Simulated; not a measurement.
**6 H2O + 1 Li + 1 Cl in a periodic box: molecular dynamics**

The plan is to see how the packed molecules move, order and perhaps react. The start is relaxed first. Runs: 300 steps of 0.5 fs under a Langevin thermostat at 350 K; 400 steps of 0.5 fs under a Langevin thermostat at 350 K. The molecules were packed at random to 1.014 g/cm³.

All numbers below are computed with an electronic-structure code (DFT PBEsol, plane waves, PAW, scalar-relativistic, no spin polarisation).

## 1. The structure to begin with

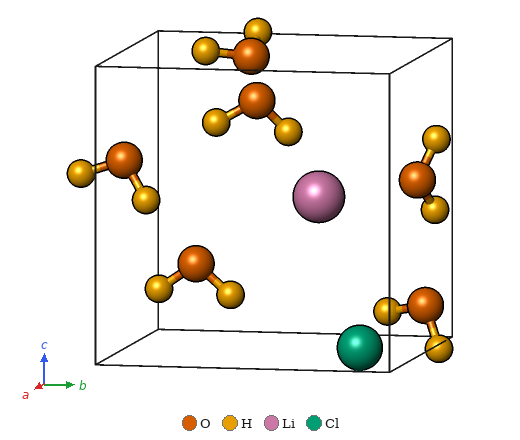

The starting structure, seen slightly off an axis (oxygen orange, hydrogen amber, lithium pink, chlorine teal). Each atom of the cell is drawn once.

Coordinates:

```xyz
20
Lattice="6.2692 0.0000 0.0000 0.0000 6.2692 0.0000 0.0000 0.0000 6.2692" Properties=species:S:1:pos:R:3 pbc="T T T"
O     5.2740    0.3016    4.0792
H     5.4741    0.8112    3.2802
H     5.2766   -0.6186    3.7771
O     1.7179    5.7944    3.3819
H     1.3019    6.1117    4.1971
H     1.0873    6.0361    2.6876
O     0.1506    5.6318    0.5551
H     0.4044    5.9742   -0.3147
H    -0.1994    4.7487    0.3662
O     3.1840    1.3885    1.6851
H     3.1448    2.1150    1.0458
H     3.1531    0.5912    1.1359
O     4.5904    2.9855    5.3199
H     4.2520    3.5837    4.6375
H     4.7161    2.1457    4.8540
O     1.2207    2.1432    5.8304
H     0.3407    2.0989    6.2325
H     1.5821    1.2538    5.9590
Li    0.1698    3.3627    2.7834
Cl    3.9670    5.0469    0.1077
```

## 2. Relaxing the start

Contents of input.yaml:

```yaml
crystal:
  lattice:
    - [6.269221, 0.0, 0.0]
    - [0.0, 6.269221, 0.0]
    - [0.0, 0.0, 6.269221]
  atoms:
    - { symbol: O, position: [0.841246, 0.0481146, 0.6506711] }
    - { symbol: H, position: [0.8731688, 0.1293921, 0.5232204] }
    - { symbol: H, position: [0.8416651, -0.0986702, 0.6024753] }
    - { symbol: O, position: [0.2740141, 0.9242651, 0.5394524] }
    - { symbol: H, position: [0.2076638, 0.9748727, 0.6694727] }
    - { symbol: H, position: [0.173428, 0.9628182, 0.4287055] }
    - { symbol: O, position: [0.0240283, 0.8983266, 0.0885379] }
    - { symbol: H, position: [0.0644984, 0.9529409, -0.0502002] }
    - { symbol: H, position: [-0.0318036, 0.7574564, 0.0584184] }
    - { symbol: O, position: [0.5078716, 0.2214711, 0.2687836] }
    - { symbol: H, position: [0.501627, 0.3373682, 0.1668147] }
    - { symbol: H, position: [0.5029457, 0.0943083, 0.1811814] }
    - { symbol: O, position: [0.7322154, 0.476208, 0.8485813] }
    - { symbol: H, position: [0.678239, 0.5716354, 0.7397284] }
    - { symbol: H, position: [0.7522676, 0.3422583, 0.7742565] }
    - { symbol: O, position: [0.1947169, 0.3418586, 0.9300077] }
    - { symbol: H, position: [0.0543379, 0.3348009, 0.994138] }
    - { symbol: H, position: [0.2523523, 0.1999912, 0.9505161] }
    - { symbol: Li, position: [0.0270839, 0.5363746, 0.4439724] }
    - { symbol: Cl, position: [0.6327687, 0.8050348, 0.0171863] }
basis:
  ecutwfc: 420.0
kpoints:
  mp_grid: { grid: [1, 1, 1] }
hamiltonian:
  xc: pbesol
scf:
  occupations: { method: fermi_dirac, width: 0.05 }
  lower_state_search: "off"
relax:
  f_tol: 0.3
  max_steps: 15
  adjacent_minimum: "off"
```

Launch:

```console
$ dft run input.yaml --threads 1 --pin off --max-ram 3072MiB --backend cpu --events-out ev --progress --plain --runs-dir out
```

The log of the run, shortened:

```text
Warning: RAYON_NUM_THREADS=1 ignored (pool sized by the plan → 1); use --threads N
[...]
Pseudopotentials: kind: paw
Pseudopotential: O, paw, valence charge 6, recommended cutoff 420 eV (normal), O.paw
Pseudopotential: H, paw, valence charge 1, recommended cutoff 420 eV (normal), H.paw
Pseudopotential: Li, paw, valence charge 3, recommended cutoff 420 eV (normal), Li.paw
Pseudopotential: Cl, paw, valence charge 7, recommended cutoff 420 eV (normal), Cl.paw
Functional definition: PBEsol
[...]
Crystal: 20 atoms, lattice volume = 246.400 Å³
Basis set: ecut = 420 eV, 4801 PW (Γ), exchange–correlation on 90×90×90 points (8 copies of the dense FFT grid, shifted against one another)
[...]
Space group: P1 (ITA 1), of the structure as read, at distance tolerance 6.3e-5 Å
k-points: 1
[...]
SCF iter   1: F=—  HF=-4816.573091 eV  |F-HF|=—  |Δ(HF+E_count)|=         —  Δρ=5.87e-3  dr2=1.05e-1  ethr=1.77e-3  ⟨swp⟩=6.0  Hψ=232  notcnv=0  defer=10
[...]
relax step   1: F+E_penalty+E_count = -4816.54099965 eV  Δ(F+E_penalty+E_count) = +0.000e0 eV  max|allowed force component| = 2.146e0 eV/Å  Δτ_max = 0.0000 Å  (7 SCF iters, dr2 threshold 1.00e-4 eV, accepted)
[...]
relax step   3: F+E_penalty+E_count = -4818.87217506 eV  Δ(F+E_penalty+E_count) = -8.654e-1 eV  max|allowed force component| = 2.531e0 eV/Å  Δτ_max = 0.1950 Å  (7 SCF iters, dr2 threshold 1.00e-4 eV, accepted)
[...]
relax step   4: F+E_penalty+E_count = -4819.78454771 eV  Δ(F+E_penalty+E_count) = -9.124e-1 eV  max|allowed force component| = 2.701e0 eV/Å  Δτ_max = 0.1949 Å  (6 SCF iters, dr2 threshold 1.00e-4 eV, accepted)
```

## 3. The output, continued: start relaxed

The log, continued:

```text
preconditioner: auto → Resta (q_TF=auto, 2.144 Å⁻¹)  ε∞=2.2  [insulator: Δε(μ)=3.124 eV  Ē_g=16.038 eV  σ=0.050 eV  W_gap=1.00  n_scr=32 (ndim 8)  ℏωp=17.7 eV  f_vac=0.256  D(μ)=0.00/eV (n_scr^D=0)  ε∞_Penn≈2.2  vacuum switching on, ρ_ref=1.9e-2 e/Å³]
relax step   5: F+E_penalty+E_count = -4820.50809532 eV  Δ(F+E_penalty+E_count) = -7.235e-1 eV  max|allowed force component| = 1.817e0 eV/Å  Δτ_max = 0.1950 Å  (6 SCF iters, dr2 threshold 1.00e-4 eV, accepted)
preconditioner: auto → Resta (q_TF=auto, 2.144 Å⁻¹)  ε∞=2.2  [insulator: Δε(μ)=3.509 eV  Ē_g=16.166 eV  σ=0.050 eV  W_gap=1.00  n_scr=32 (ndim 8)  ℏωp=17.7 eV  f_vac=0.264  D(μ)=0.00/eV (n_scr^D=0)  ε∞_Penn≈2.2  vacuum switching on, ρ_ref=1.9e-2 e/Å³]
relax step   6: F+E_penalty+E_count = -4821.10975241 eV  Δ(F+E_penalty+E_count) = -6.017e-1 eV  max|allowed force component| = 1.030e0 eV/Å  Δτ_max = 0.1980 Å  (6 SCF iters, dr2 threshold 1.00e-4 eV, accepted)
preconditioner: auto → Resta (q_TF=auto, 2.144 Å⁻¹)  ε∞=2.2  [insulator: Δε(μ)=3.770 eV  Ē_g=16.217 eV  σ=0.050 eV  W_gap=1.00  n_scr=32 (ndim 8)  ℏωp=17.7 eV  f_vac=0.267  D(μ)=0.00/eV (n_scr^D=0)  ε∞_Penn≈2.2  vacuum switching on, ρ_ref=1.9e-2 e/Å³]
relax step   7: F+E_penalty+E_count = -4821.56552498 eV  Δ(F+E_penalty+E_count) = -4.558e-1 eV  max|allowed force component| = 1.334e0 eV/Å  Δτ_max = 0.1926 Å  (6 SCF iters, dr2 threshold 1.00e-4 eV, accepted)
preconditioner: auto → Resta (q_TF=auto, 2.144 Å⁻¹)  ε∞=2.2  [insulator: Δε(μ)=4.014 eV  Ē_g=16.310 eV  σ=0.050 eV  W_gap=1.00  n_scr=32 (ndim 8)  ℏωp=17.7 eV  f_vac=0.271  D(μ)=0.00/eV (n_scr^D=0)  ε∞_Penn≈2.2  vacuum switching on, ρ_ref=1.9e-2 e/Å³]
relax step   8: F+E_penalty+E_count = -4821.95953530 eV  Δ(F+E_penalty+E_count) = -3.940e-1 eV  max|allowed force component| = 1.215e0 eV/Å  Δτ_max = 0.1953 Å  (6 SCF iters, dr2 threshold 1.00e-4 eV, accepted)
preconditioner: auto → Resta (q_TF=auto, 2.144 Å⁻¹)  ε∞=2.2  [insulator: Δε(μ)=4.262 eV  Ē_g=16.404 eV  σ=0.050 eV  W_gap=1.00  n_scr=32 (ndim 8)  ℏωp=17.7 eV  f_vac=0.280  D(μ)=0.00/eV (n_scr^D=0)  ε∞_Penn≈2.2  vacuum switching on, ρ_ref=2.0e-2 e/Å³]
relax step   9: F+E_penalty+E_count = -4822.32896954 eV  Δ(F+E_penalty+E_count) = -3.694e-1 eV  max|allowed force component| = 1.091e0 eV/Å  Δτ_max = 0.1968 Å  (6 SCF iters, dr2 threshold 1.00e-4 eV, accepted)
preconditioner: auto → Resta (q_TF=auto, 2.144 Å⁻¹)  ε∞=2.2  [insulator: Δε(μ)=4.428 eV  Ē_g=16.449 eV  σ=0.050 eV  W_gap=1.00  n_scr=32 (ndim 8)  ℏωp=17.7 eV  f_vac=0.285  D(μ)=0.00/eV (n_scr^D=0)  ε∞_Penn≈2.2  vacuum switching on, ρ_ref=2.0e-2 e/Å³]
relax step  10: F+E_penalty+E_count = -4822.58307218 eV  Δ(F+E_penalty+E_count) = -2.541e-1 eV  max|allowed force component| = 8.976e-1 eV/Å  Δτ_max = 0.1950 Å  (6 SCF iters, dr2 threshold 1.00e-4 eV, accepted)
preconditioner: auto → Resta (q_TF=auto, 2.144 Å⁻¹)  ε∞=2.1  [insulator: Δε(μ)=4.554 eV  Ē_g=16.525 eV  σ=0.050 eV  W_gap=1.00  n_scr=32 (ndim 8)  ℏωp=17.7 eV  f_vac=0.289  D(μ)=0.00/eV (n_scr^D=0)  ε∞_Penn≈2.1  vacuum switching on, ρ_ref=2.0e-2 e/Å³]
relax step  11: F+E_penalty+E_count = -4822.77177224 eV  Δ(F+E_penalty+E_count) = -1.887e-1 eV  max|allowed force component| = 4.912e-1 eV/Å  Δτ_max = 0.1950 Å  (6 SCF iters, dr2 threshold 1.00e-4 eV, accepted)
preconditioner: auto → Resta (q_TF=auto, 2.144 Å⁻¹)  ε∞=2.1  [insulator: Δε(μ)=4.628 eV  Ē_g=16.570 eV  σ=0.050 eV  W_gap=1.00  n_scr=32 (ndim 8)  ℏωp=17.7 eV  f_vac=0.289  D(μ)=0.00/eV (n_scr^D=0)  ε∞_Penn≈2.1]
relax step  12: F+E_penalty+E_count = -4822.90858993 eV  Δ(F+E_penalty+E_count) = -1.368e-1 eV  max|allowed force component| = 3.510e-1 eV/Å  Δτ_max = 0.2000 Å  (8 SCF iters, accepted)
preconditioner: auto → Resta (q_TF=auto, 2.144 Å⁻¹)  ε∞=2.1  [insulator: Δε(μ)=4.724 eV  Ē_g=16.606 eV  σ=0.050 eV  W_gap=1.00  n_scr=32 (ndim 8)  ℏωp=17.7 eV  f_vac=0.291  D(μ)=0.00/eV (n_scr^D=0)  ε∞_Penn≈2.1]
relax step  13: F+E_penalty+E_count = -4822.96893643 eV  Δ(F+E_penalty+E_count) = -6.035e-2 eV  max|allowed force component| = 6.538e-1 eV/Å  Δτ_max = 0.1968 Å  (8 SCF iters, accepted)
preconditioner: auto → Resta (q_TF=auto, 2.144 Å⁻¹)  ε∞=2.1  [insulator: Δε(μ)=4.742 eV  Ē_g=16.637 eV  σ=0.050 eV  W_gap=1.00  n_scr=32 (ndim 8)  ℏωp=17.7 eV  f_vac=0.291  D(μ)=0.00/eV (n_scr^D=0)  ε∞_Penn≈2.1]
relax step  14: F+E_penalty+E_count = -4823.01959157 eV  Δ(F+E_penalty+E_count) = -5.066e-2 eV  max|allowed force component| = 2.788e-1 eV/Å  Δτ_max = 0.1955 Å  (6 SCF iters, dr2 threshold 1.00e-4 eV, accepted)
preconditioner: auto → Resta (q_TF=auto, 2.144 Å⁻¹)  ε∞=2.1  [insulator: Δε(μ)=4.731 eV  Ē_g=16.630 eV  σ=0.050 eV  W_gap=1.00  n_scr=32 (ndim 8)  ℏωp=17.7 eV  f_vac=0.291  D(μ)=0.00/eV (n_scr^D=0)  ε∞_Penn≈2.1]
relax step  15: F+E_penalty+E_count = -4823.01959320 eV  Δ(F+E_penalty+E_count) = -1.635e-6 eV  max|allowed force component| = 2.789e-1 eV/Å  Δτ_max = 0.0000 Å  (4 SCF iters, accepted)
Free energy (F): -4823.019593 eV
Harris-Foulkes:  -4823.019593 eV  (|F-HF|=1.41e-9)
Internal energy: -4823.019593 eV  (E = F + TS)
E sigma→0 (E₀):  -4823.019593 eV
Fermi energy:    -0.341642 eV
--- Per-component energies (eV) ---
  E_band       = -607.508279
[...]
  E_kinetic    = 1394.574471
  E_local      = -4476.143961  (includes V_loc(G=0)·N_el)
  E_nonlocal   = 307.020794
  E_hartree    = 1613.843695
  E_xc         = -653.324368
  E_vxc        = -825.012755  (∫ρ·V_xc dr)
  E_paw        = -1585.660096  (= ΣΔE_a)
  E_vpaw       = -235.633154  (= ΣTr[D̂ρ^β])
  E_aug_tail   = 0.001229  (compensation charges beyond the density's cutoff)
  E_ewald      = -1423.621516
  E_core_change = 0.290160  (= ΣΔE_core)
  E_smearing   = -0.000000  (= −TS)
  E_closure    = -0.000000  (closes the sum)
  Σ components = -4823.019593   (vs F -4823.019593, Δ=0.00e0)
--- Forces (eV/Å), atoms counted from 1 ---
  atom   1  O     -0.20594175    -0.00400891    -0.27892300
  atom   2  H      0.06544564     0.09179167     0.24909304
  atom   3  H     -0.02182580     0.03188244    -0.02563257
  atom   4  O     -0.00242042     0.05349141     0.04132384
  atom   5  H      0.01227970    -0.05760212    -0.02454854
  atom   6  H     -0.02440437     0.00465750    -0.00388265
  atom   7  O     -0.00033438     0.00067622    -0.26204153
  atom   8  H     -0.01211361    -0.03996759     0.13201943
  atom   9  H      0.04218493     0.01350079     0.12165177
  atom  10  O     -0.02889957    -0.09306115     0.13394844
  atom  11  H      0.09940427     0.04224536    -0.05170796
  atom  12  H      0.03171269    -0.01273263    -0.03019366
  atom  13  O      0.09152966    -0.02225051     0.04407120
  atom  14  H     -0.01016966    -0.01920040    -0.00070144
  atom  15  H     -0.03697950    -0.04029496    -0.00895401
  atom  16  O     -0.07133789    -0.01142795     0.06601426
  atom  17  H      0.07484066     0.01032936    -0.03510821
  atom  18  H      0.02707250    -0.02073297    -0.02248995
  atom  19  Li    -0.01884612     0.05534283    -0.02869117
  atom  20  Cl    -0.01118439     0.01736006    -0.01522103
  max |Σ_I F_I| component: 2.63e-5 eV/Å
--- Relaxed structure (15 steps of the walk, 15 accepted, 0 SCFs on fresh bases) ---
  F+E_penalty+E_count = -4823.01959320 eV   max|allowed force component| = 2.789e-1 eV/Å
  atoms:
    - { symbol: O, position: [0.7553272572021311, 0.10559305105397532, 0.6036573067639134] }
    - { symbol: H, position: [0.6759427477603493, 0.09881900790262396, 0.4685259905505228] }
    - { symbol: H, position: [0.688074138587559, 0.0009820802384949761, 0.7024194734759655] }
    - { symbol: O, position: [0.20678696610768765, 0.7883437157208132, 0.531468898346209] }
    - { symbol: H, position: [0.24176346258184153, 0.9163022175038837, 0.6127760429374915] }
    - { symbol: H, position: [0.12391035022986358, 0.8404406215513326, 0.40585798548956714] }
    - { symbol: O, position: [-1.604555617193846e-5, 0.9491917440591895, 0.18304498041260514] }
    - { symbol: H, position: [0.09807369954250143, 0.9883448985901927, 0.06795855688225592] }
    - { symbol: H, position: [-0.12491009898537836, 0.8866542152392146, 0.10815730407096139] }
    - { symbol: O, position: [0.5009619982042117, 0.2204678811690315, 0.19011988606545588] }
    - { symbol: H, position: [0.6091257803323378, 0.32677326021951264, 0.15719353255542007] }
    - { symbol: H, position: [0.5448255551664525, 0.08734085674027471, 0.11418815568459698] }
    - { symbol: O, position: [0.8691421012476696, 0.4693482898127926, 0.7591825301313669] }
    - { symbol: H, position: [0.7594299161794164, 0.5745483089743293, 0.8026327387836191] }
    - { symbol: H, position: [0.800377660260987, 0.3380666345186145, 0.6951677908614562] }
    - { symbol: O, position: [0.22364600253509223, 0.28619741478146304, 0.870658787556992] }
    - { symbol: H, position: [0.07651947452866269, 0.31293654927997755, 0.919089173058568] }
    - { symbol: H, position: [0.31711180925706284, 0.2800604849679475, 0.9998921693864508] }
    - { symbol: Li, position: [0.16060934698400425, 0.5352425883029363, 0.6884036101787043] }
    - { symbol: Cl, position: [0.5776327778337208, 0.8051719793734002, -0.05447501319212113] }
```

It took 20 s on 1 thread of Arm Neoverse V2, shared host; peak memory 0.34 GiB.

Step by step:

```
step  energy from step 1 (eV/cell)  largest force component (eV/Å)
   1                        0.0000                          2.1459
   2                       -1.4657                          1.8308
   3                       -2.3312                          2.5312
   4                       -3.2435                          2.7005
   5                       -3.9671                          1.8168
   6                       -4.5688                          1.0303
   7                       -5.0245                          1.3340
   8                       -5.4185                          1.2152
   9                       -5.7880                          1.0905
  10                       -6.0421                          0.8976
  11                       -6.2308                          0.4912
  12                       -6.3676                          0.3510
  13                       -6.4279                          0.6538
  14                       -6.4786                          0.2788
  15                       -6.4786                          0.2789
```

Step 1 is the start. Step 15 solves the same geometry again.

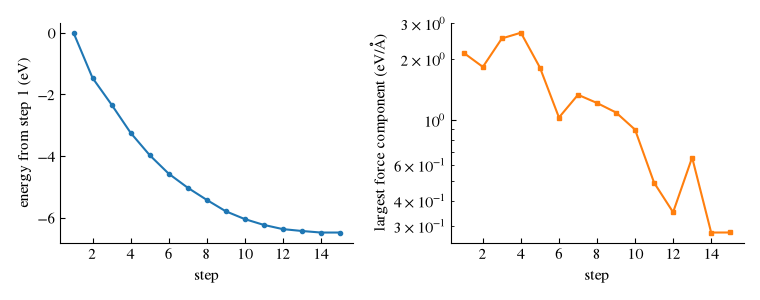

How energy and force went from step to step.

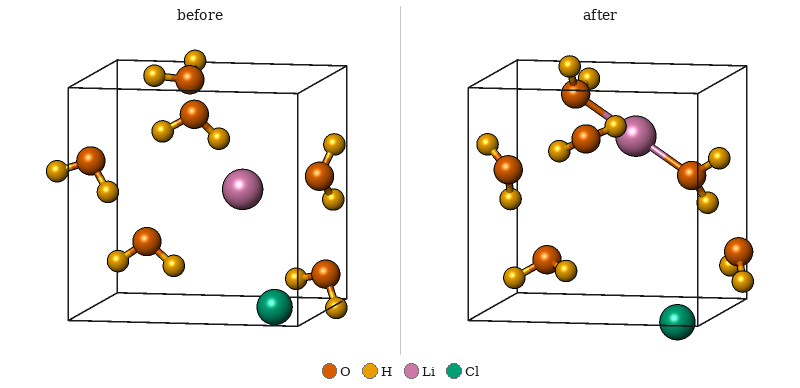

Before and after, at one scale. Each atom of the cell is drawn once.

Largest move: Li19, 1.75 Å.

## 4. Run 1

300 steps of 0.5 fs under a Langevin thermostat at 350 K, from the relaxed start.

Contents of input.yaml:

```yaml
crystal:
  lattice:
    - [6.269221, 0.0, 0.0]
    - [0.0, 6.269221, 0.0]
    - [0.0, 0.0, 6.269221]
  atoms:
    - { symbol: O, position: [0.75532726, 0.10559305, 0.60365731] }
    - { symbol: H, position: [0.67594275, 0.09881901, 0.46852599] }
    - { symbol: H, position: [0.68807414, 0.00098208, 0.70241947] }
    - { symbol: O, position: [0.20678697, 0.78834372, 0.5314689] }
    - { symbol: H, position: [0.24176346, 0.91630222, 0.61277604] }
    - { symbol: H, position: [0.12391035, 0.84044062, 0.40585799] }
    - { symbol: O, position: [-1.605e-05, 0.94919174, 0.18304498] }
    - { symbol: H, position: [0.0980737, 0.9883449, 0.06795856] }
    - { symbol: H, position: [-0.1249101, 0.88665422, 0.1081573] }
    - { symbol: O, position: [0.500962, 0.22046788, 0.19011989] }
    - { symbol: H, position: [0.60912578, 0.32677326, 0.15719353] }
    - { symbol: H, position: [0.54482556, 0.08734086, 0.11418816] }
    - { symbol: O, position: [0.8691421, 0.46934829, 0.75918253] }
    - { symbol: H, position: [0.75942992, 0.57454831, 0.80263274] }
    - { symbol: H, position: [0.80037766, 0.33806663, 0.69516779] }
    - { symbol: O, position: [0.223646, 0.28619741, 0.87065879] }
    - { symbol: H, position: [0.07651947, 0.31293655, 0.91908917] }
    - { symbol: H, position: [0.31711181, 0.28006048, 0.99989217] }
    - { symbol: Li, position: [0.16060935, 0.53524259, 0.68840361] }
    - { symbol: Cl, position: [0.57763278, 0.80517198, -0.05447501] }
basis:
  ecutwfc: 420.0
kpoints:
  mp_grid: { grid: [1, 1, 1] }
hamiltonian:
  xc: pbesol
scf:
  occupations: { method: fermi_dirac, width: 0.05 }
  lower_state_search: "off"
md:
  timestep: 0.5
  n_steps: 300
  ensemble: nvt_langevin
  temperature: 350.0
  initial_velocities: maxwell_boltzmann
  seed: 229169
  friction: 0.02
```

Launch:

```console
$ dft run input.yaml --threads 1 --pin off --max-ram 3072MiB --backend cpu --events-out ev --progress --plain --runs-dir out
```

The log of the run, shortened:

```text
Warning: md: disabling space-group detection — thermal motion breaks the input geometry's symmetry, so no spatial operation reduces the k-mesh or symmetrises the density; time reversal is kept, so that k and −k are solved as one point where they differ and the mesh holds both, and exact [...]
Warning: RAYON_NUM_THREADS=1 ignored (pool sized by the plan → 1); use --threads N
[...]
[... 3 set-up lines as earlier in the session ...]
[...]
md step     3: t =     1.50 fs  T =   292.3 K  F+E_penalty+E_count = -4822.92767340 eV  E_kin = 0.755578 eV  (7 SCF iters)
[...]
md step     6: t =     3.00 fs  T =   240.9 K  F+E_penalty+E_count = -4822.83842434 eV  E_kin = 0.622822 eV  (6 SCF iters)
[...]
md step     9: t =     4.50 fs  T =   232.0 K  F+E_penalty+E_count = -4822.83034081 eV  E_kin = 0.599646 eV  (5 SCF iters)
[...]
md step    12: t =     6.00 fs  T =   192.7 K  F+E_penalty+E_count = -4822.74260353 eV  E_kin = 0.498223 eV  (5 SCF iters)
md step    13: t =     6.50 fs  T =   189.7 K  F+E_penalty+E_count = -4822.71460157 eV  E_kin = 0.490512 eV  (6 SCF iters)
md step    14: t =     7.00 fs  T =   200.7 K  F+E_penalty+E_count = -4822.70548125 eV  E_kin = 0.518840 eV  (6 SCF iters)
```

## 5. More of the same log: dynamics from the start

Output, continued, shortened:

```text
md step    15: t =     7.50 fs  T =   204.8 K  F+E_penalty+E_count = -4822.71375804 eV  E_kin = 0.529445 eV  (6 SCF iters)
[...]
md step    31: t =    15.50 fs  T =   181.6 K  F+E_penalty+E_count = -4822.57881955 eV  E_kin = 0.469551 eV  (6 SCF iters)
[...]
md step    47: t =    23.50 fs  T =   187.0 K  F+E_penalty+E_count = -4822.50773938 eV  E_kin = 0.483542 eV  (6 SCF iters)
[...]
  atom   3  H      0.19486935     0.69556198    -0.25246808
  atom   4  O      0.31434887    -0.61858369     0.36794896
  atom   5  H      0.12148789     0.42945369     0.25235184
  atom   6  H     -0.47078116     0.80932476    -1.03934956
  atom   7  O      0.04692257    -0.56971469     0.31519893
  atom   8  H      0.00334928    -0.03414825    -0.14346850
[...]
--- MD trajectory: 300 steps, t = 0.0 → 150.0 fs ---
  final state: T = 354.8 K   F+E_penalty+E_count = -4821.71737037 eV   E_kin = 0.917250 eV
```

Wall time 4.8 min (1 thread of Arm Neoverse V2, shared host); peak memory 0.34 GiB.

[end of part 1 of 3]
